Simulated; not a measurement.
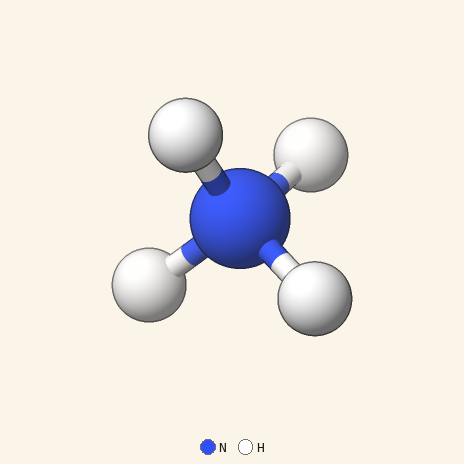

Figure made from data computed with an electronic-structure code.

Ball-and-stick drawing of a structure.

Charge +1, singlet.

Q: Which formula does it have?

A: NH4(+), 5 atoms: 1 nitrogen and 4 hydrogen.

Q: Count the bonded pairs by element.

A: 4 N–H. Sticks follow a distance rule.

Q: Which point group does it belong to?

A: Td.

Timing: the PBE0-D4/def2-TZVP relaxation behind this (5 atoms in its input) took 0.85 s (wall time) on 4 threads of Intel Xeon Platinum 8488C. The host was shared, so the time is rough. The program was a development build.
